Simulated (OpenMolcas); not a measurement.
**Run report: S2F2, excited-state calculation (part 1 of 4)**

The run: excited-state calculation of S2F2 (Thio-thionyl fluoride), SMILES FS(F)=S. Method and program: CASPT2/ANO-L-VTZP (OpenMolcas 26.06).

Some settings of this run were made unusual or wrong on purpose. The geometry comes from this level: PBE0-D4/def2-TZVP.

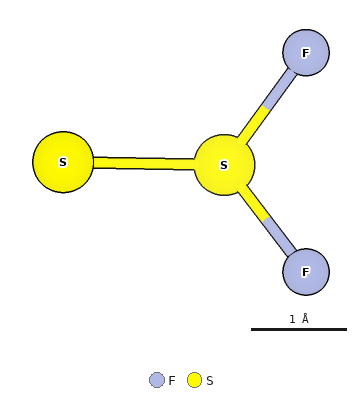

The structure as given in the input (ball-and-stick view, seen on its broad side). Bond lengths as drawn: F–S 1.61 Å and S–S 1.86 Å.

### Input
```
&GATEWAY
  BASISSET
  F.ANO-L-VTZP....
  F1 0.734930 0.336790 1.199050 angstrom
  F3 0.313460 -1.382440 -0.286190 angstrom
  End of Basis
  BASISSET
  S.ANO-L-VTZP....
  S2 -0.480890 -0.090070 0.240730 angstrom
  S4 -0.567510 1.135710 -1.153590 angstrom
  End of Basis
  RICD

&SEWARD

&RASSCF
  FILEORB=$CurrDir/step2.RasOrb
  SPIN=1
  NACTEL=6 0 0
  INACTIVE=22
  RAS2=6
  CIROOT=5 5 1
  ORBLISTING=Nothing

&CASPT2
  MULTISTATE=all
  IPEA=3
```

Hardware: 1 thread of Arm Neoverse V2, 24 GiB of memory available, shared host.

Command:
```bash
export MOLCAS_MEM=1860
pymolcas step6.input > step6.log
```

### Output
```
--- Start Module: gateway ---

                                              &GATEWAY

                       available to each process: 1.9 GB of memory, 1 thread

++    Symmetry information:
      ---------------------

                    Character Table for C1

                             E
                    a        1  x, y, xy, Rz, z, xz, Ry, yz, Rx, I
--

++    Basis set information:
      ----------------------

      Basis set label: F.ANO-L...4S3P2D1F.

      Electronic valence basis set:
      ------------------
      Associated Effective Charge   9.000000 au
      Associated Actual Charge      9.000000 au
      Nuclear Model: Point charge

      Shell  nPrim  nBasis  Cartesian Spherical Contaminant
         s      14       4        X
         p       9       3        X
         d       4       2                 X
         f       3       1                 X

      Basis set label: S.ANO-L...5S4P2D1F.

      Electronic valence basis set:
      ------------------
      Associated Effective Charge  16.000000 au
      Associated Actual Charge     16.000000 au
      Nuclear Model: Point charge

      Shell  nPrim  nBasis  Cartesian Spherical Contaminant
         s      17       5        X
         p      12       4        X
         d       5       2                 X
         f       4       1                 X
--

++    Molecular structure info:
      -------------------------

                    ************************************************
                    **** Cartesian Coordinates / bohr, angstrom ****
                    ************************************************

     Center  Label                x              y              z                     x              y              z
        1      F1               1.388816       0.636441       2.265876              0.734930       0.336790       1.199050
        2      F3               0.592354      -2.612433      -0.540821              0.313460      -1.382440      -0.286190
        3      S2              -0.908750      -0.170208       0.454914             -0.480890      -0.090070       0.240730
        4      S4              -1.072438       2.146181      -2.179969             -0.567510       1.135710      -1.153590

                    ***************************************
                    *    InterNuclear Distances / bohr    *
                    ***************************************

               1 F1            2 F3            3 S2            4 S4
    1 F1       0.000000
    2 F3       4.366587        0.000000
    3 S2       3.034647        3.034677        0.000000
    4 S4       5.301191        5.301202        3.512130        0.000000

                    *******************************************
                    *    InterNuclear Distances / angstrom    *
                    *******************************************

               1 F1            2 F3            3 S2            4 S4
    1 F1       0.000000
    2 F3       2.310698        0.000000
    3 S2       1.605866        1.605882        0.000000
    4 S4       2.805270        2.805275        1.858539        0.000000
--

            Nuclear Potential Energy            240.67104165 au

--- Stop Module: gateway /rc=_RC_ALL_IS_WELL_ ---

--- Start Module: seward ---

                                              &SEWARD

                       available to each process: 1.9 GB of memory, 1 thread

               SEWARD will generate:
                  Multipole Moment integrals up to order  2
                  Kinetic Energy integrals
                  Nuclear Attraction integrals (point charge)
                  One-Electron Hamiltonian integrals
                  Velocity integrals
                  Orbital angular momentum around ( -0.2521   0.2515  -0.2195 )
                  Velocity quadrupole around ( -0.2521   0.2515  -0.2195 )
                  RI decomposed two-electron repulsion integrals stored Cholesky style
                   - acCD auxiliary basis
                   - CD Threshold:   1.00E-04

                   Integrals are discarded if absolute value <: 1.00E-14
                   Integral cutoff threshold is set to       <: 1.00E-16

            Nuclear Potential Energy            240.67104165 au

      Basis set specifications :
      Symmetry species         a
      Basis functions          128

--- Stop Module: seward /rc=_RC_ALL_IS_WELL_ ---
--- Module seward spent 4 seconds ---

--- Start Module: rasscf ---

                                              &RASSCF

                       available to each process: 1.9 GB of memory, 1 thread

      Header of the ONEINT file:
      --------------------------

      OrdInt status: non-squared

      Cartesian coordinates in angstrom:
      -----------------------------------------------------
      No.  Label        X            Y            Z
      -----------------------------------------------------
       1   F1         0.73493000   0.33679000   1.19905000
       2   F3         0.31346000  -1.38244000  -0.28619000
       3   S2        -0.48089000  -0.09007000   0.24073000
       4   S4        -0.56751000   1.13571000  -1.15359000
      -----------------------------------------------------
      Nuclear repulsion energy =  240.67104165

++    Wave function specifications:
      -----------------------------

      Number of closed shell electrons          44
      Number of electrons in active shells       6
      Max number of holes in RAS1 space          0
      Max nr of electrons in RAS3 space          0
      Number of inactive orbitals               22
      Number of active orbitals                  6
      Number of secondary orbitals             100
      Spin quantum number                      0.0
      State symmetry                             1
--

++    Orbital specifications:
      -----------------------

      Symmetry species                           1
                                                 a
      Frozen orbitals                            0
      Inactive orbitals                         22
      Active orbitals                            6
      RAS1 orbitals                              0
      RAS2 orbitals                              6
      RAS3 orbitals                              0
      Secondary orbitals                       100
      Deleted orbitals                           0
      Number of basis functions                128
--

++    CI expansion specifications:
      ----------------------------

      Number of CSFs                           175
      Number of spin combinations              210
      Number of determinants                   400
      Number of root(s) required                 5
      Root chosen for geometry opt.              5
      CI roots used                              1     2     3     4     5
      weights                                0.200 0.200 0.200 0.200 0.200
      highest root included in the CI            5
      max. size of the explicit Hamiltonian    175
--

++    Optimization specifications:
      ----------------------------

      RASSCF algorithm: LK RI/DF
      Maximum number of macro iterations       200
      Maximum number of SX iterations          100
      Threshold for RASSCF energy            1.000E-08
      Threshold for max MO rotation          1.000E-01
      Threshold for max BLB element          1.000E-04
      Level shift parameter                  5.000E-01
      Make Quasi-Newton update
--

      The MO-coefficients are taken from the file:
      step2.RasOrb
      Title: RASSCF average (pseudo-natural) orbitals

      Total molecular charge    0.00

      ************************************************************************************************************************
      *                                            Wave function control section                                             *
      ************************************************************************************************************************

                                         RASSCF iterations: Energy and convergence statistics
                                         ----------------------------------------------------

          iter iter root      energy       change     param      element    value   shift minimum  type update hh:mm:ss
 Nr of preliminary CI iterations:   1
        1   1    4    0  -993.87314536    0.00E+00   1.02E-05   15  28 1 -3.42E-06   0.33   0.00    SX    NO    0:00:01
        2   1    3    0  -993.87314536   -2.53E-10  -4.76E-06   15  28 1 -1.60E-06   0.33   0.00    SX    NO    0:00:00
        3   1    3    0  -993.87314536   -6.08E-11   2.44E-06   22  30 1  8.24E-07   0.33   0.00    SX    NO    0:00:00
        4   1    3    0  -993.87314536   -1.30E-11   1.52E-06   22  30 1  4.42E-07   0.33   0.00    SX    NO    0:00:00
      Convergence after  4 iterations
        5   1    3    0  -993.87314536   -5.23E-12   1.52E-06   27  34 1 -3.03E-07   0.33   0.00    SX    NO    0:00:00

      ************************************************************************************************************************
                                                      Wave function printout:
                       occupation of active orbitals, and spin coupling of open shells (u,d: Spin up or down)
      ************************************************************************************************************************

      Note: transformation to natural orbitals
      has been made, which may change the order of the CSFs.

      printout of CI-coefficients larger than  0.05 for root  1
      energy=    -994.059223
      conf/sym  111111     Coeff  Weight
             1  222000  -0.93546 0.87509
             4  22u00d   0.05771 0.00333
             6  2u20d0  -0.14080 0.01982
             7  2u200d  -0.05754 0.00331
             8  u22d00   0.24740 0.06121
            16  220002   0.05038 0.00254
            41  022200   0.07244 0.00525
            49  2uu0dd   0.05946 0.00353
            51  u2ud0d  -0.06100 0.00372

      printout of CI-coefficients larger than  0.05 for root  2
      energy=    -993.890508
      conf/sym  111111     Coeff  Weight
             2  22ud00   0.05813 0.00338
             5  2u2d00   0.98583 0.97187
            35  ud2200   0.05391 0.00291
            62  2u0d02   0.06692 0.00448
            82  udu20d   0.05008 0.00251

      printout of CI-coefficients larger than  0.05 for root  3
      energy=    -993.844884
      conf/sym  111111     Coeff  Weight
             1  222000  -0.11110 0.01234
             3  22u0d0  -0.06961 0.00485
             4  22u00d   0.05669 0.00321
             6  2u20d0  -0.56436 0.31850
             7  2u200d  -0.12529 0.01570
             8  u22d00  -0.78772 0.62051
            41  022200  -0.05972 0.00357
            90  02u20d  -0.05322 0.00283

      printout of CI-coefficients larger than  0.05 for root  4
      energy=    -993.798942
      conf/sym  111111     Coeff  Weight
             9  u220d0  -0.97591 0.95239
            10  u2200d  -0.15213 0.02315
            71  u200d2  -0.07051 0.00497

      printout of CI-coefficients larger than  0.05 for root  5
      energy=    -993.772171
      conf/sym  111111     Coeff  Weight
             1  222000  -0.21641 0.04683
             4  22u00d   0.20602 0.04245
             6  2u20d0   0.75735 0.57358
             7  2u200d  -0.25317 0.06409
             8  u22d00  -0.45394 0.20606
            19  2ud020  -0.05603 0.00314
            53  uu2dd0   0.15052 0.02266
            99  uuddud   0.05688 0.00323
           105  u02d20  -0.06173 0.00381
           112  0u22d0   0.08376 0.00702
           156  uuuddd   0.06695 0.00448

      Natural orbitals and occupation numbers for root  1
      sym 1:   1.955310   1.967128   1.972994   0.043772   0.027340   0.033457

      Natural orbitals and occupation numbers for root  2
      sym 1:   1.993083   0.997513   1.976478   1.003173   0.005004   0.024750

      Natural orbitals and occupation numbers for root  3
      sym 1:   1.406195   1.648462   1.971452   0.593447   0.350728   0.029716

      Natural orbitals and occupation numbers for root  4
      sym 1:   0.996768   1.993084   1.973805   0.007302   1.001593   0.027448

      Natural orbitals and occupation numbers for root  5
      sym 1:   1.728235   1.321612   1.942092   0.271543   0.680425   0.056093

      ************************************************************************************************************************
      *                                                    Final results                                                     *
      ************************************************************************************************************************

++    Final optimization conditions:
      ------------------------------

      Average CI energy                            -993.87314536
      RASSCF energy for state  5                   -993.77217093
      Super-CI energy                                -0.00000000
      RASSCF energy change                           -0.00000000
      Max change in MO coefficients              -2.256E-06
      Max non-diagonal density matrix element     1.518E-06
      Maximum BLB matrix element                 -3.031E-07
      (orbital pair  27,  34 in symmetry   1)
      Norm of electronic gradient            9.823E-02
--

      Final state energy(ies):
      ------------------------

::    RASSCF root number  1 Total energy:   -994.05922272
::    RASSCF root number  2 Total energy:   -993.89050771
::    RASSCF root number  3 Total energy:   -993.84488385
::    RASSCF root number  4 Total energy:   -993.79894157
::    RASSCF root number  5 Total energy:   -993.77217093
      Von Neumann Entropy (Root   1) =  0.37880

      Mulliken population analysis for root number:  1
      -----------------------------------------------

++    Molecular charges:
      ------------------

      Mulliken charges per centre
      ---------------------------

                F1      F3      S2      S4
      Total    9.3221  9.3221 15.2191 16.1367

      N-E     -0.3221 -0.3221  0.7809 -0.1367

      Total electronic charge=   50.000000

      Total            charge=   -0.000000
--

      Expectation values of various properties for root number:  1
      -----------------------------------------------------------

++    Molecular properties:
      ---------------------

      Charge (e):
                      =   -0.0000
      Dipole Moment (debye):
      Origin of the operator (angstrom)=   -0.1334    0.1331   -0.1162
                   X= -1.1646E+00               Y=  5.0188E-01               Z= -2.5033E-01           Total=  1.2926E+00
      Quadrupole Moment (debye*angstrom):
      Origin of the operator (angstrom)=   -0.1334    0.1331   -0.1162
                  XX= -3.6485E+01              XY=  5.6234E-01              XZ= -7.8643E-01              YY= -3.5435E+01
                  YZ= -1.9285E+00              ZZ= -3.4508E+01
      In traceless form (debye*angstrom)
                  XX= -1.5141E+00              XY=  8.4351E-01              XZ= -1.1796E+00              YY=  6.1383E-02
                  YZ= -2.8927E+00              ZZ=  1.4527E+00
--

      LoProp population analysis for root number:  1
      -----------------------------------------------

++    LoProp analysis:
      ----------------

++    Static properties:
      ------------------

      LoProp Charges per center

                   F1       F3       S2       S4
      Nuclear      9.0000   9.0000  16.0000  16.0000
      Electronic  -9.5036  -9.5036 -14.7363 -16.2566

      Total       -0.5036  -0.5036   1.2637  -0.2566
--

      Natural Bond Order analysis for root number:  1
```

Cost: the OpenMolcas run behind this (4 atoms in its input) needed 35 s (wall time) on one thread of Arm Neoverse V2. The machine was shared with other jobs, which can slow a run.
